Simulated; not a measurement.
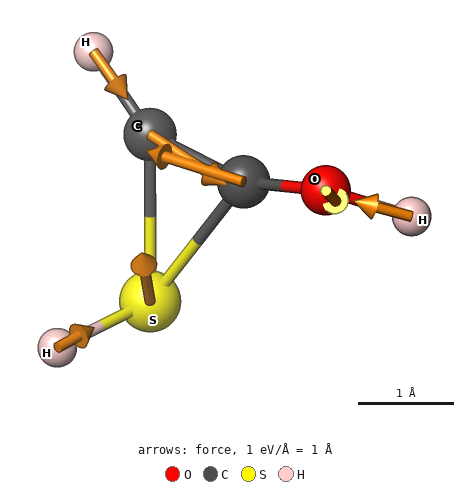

Starting geometry of C₂H₃OS (charge +1) with the computed forces as orange arrows. The picture is a ball-and-stick view, seen at a tilt.



All numbers below come from an electronic-structure code, RKS PBE0-D4/def2-TZVP.

The input:
```yaml
crystal:
  periodic: [false, false, false]
  atoms:
    - {symbol: O, position_ang: [-1.557349, -0.537457, -0.528688]}
    - {symbol: C, position_ang: [-0.389073, -0.343868, -0.058109]}
    - {symbol: C, position_ang: [0.546148, -0.249602, 0.837432]}
    - {symbol: S, position_ang: [1.208365, 0.725117, -0.555859]}
    - {symbol: H, position_ang: [-1.596267, -1.063047, -1.364768]}
    - {symbol: H, position_ang: [0.946665, -0.527897, 1.822405]}
    - {symbol: H, position_ang: [0.841512, 1.996754, -0.152413]}
basis:
  gaussian: {orbitals: def2-TZVP}
total_charge: 1
hamiltonian: {xc: pbe0, dispersion: d4}
relax: {f_tol: 0.005, max_steps: 200}
```

Launched with:
```bash
dft run in.yaml --threads 2 --pin off --events-out ev --progress --plain --max-ram 4352MiB
```

Q: Is this structure relaxed? If not, where do the atoms go?

A: It isn't relaxed: the largest force vector, on C2, is 1.26 eV/Å. The final displacements have little in common with the starting forces (cosine between the two patterns 0.23). After 13 accepted moves (15 points after the start) the energy has fallen by 8.26 kJ/mol. Largest force component: 0.93 eV/Å at the start, 0.0044 eV/Å at the end. The line search rejected the trial steps at points 8, 11 of the run, counted from 0. H5 moves most after the best rigid fit: 0.34 Å. Largest moves by element: H 0.34 Å, O 0.18 Å, S 0.13 Å, C 0.07 Å. Among the contacts that change: C2–S4 1.986 → 1.835 Å, C3–S4 1.825 → 1.800 Å, C3–H6 1.099 → 1.078 Å, S4–H7 1.384 → 1.365 Å. Among the angles between lasting bonds that change: C2–C3–S4 76.9° → 70.8°, O1–C2–C3 157.8° → 152.7°, C2–C3–H6 149.6° → 154.5°. Among other motions, torsion angles change about O1–C2 by about 35°.

Run time: the PBE0-D4/def2-TZVP run behind this (7 atoms in its input) took 41 s on 2 threads of Arm Neoverse V2. The host was shared with other jobs. The program was a development build.
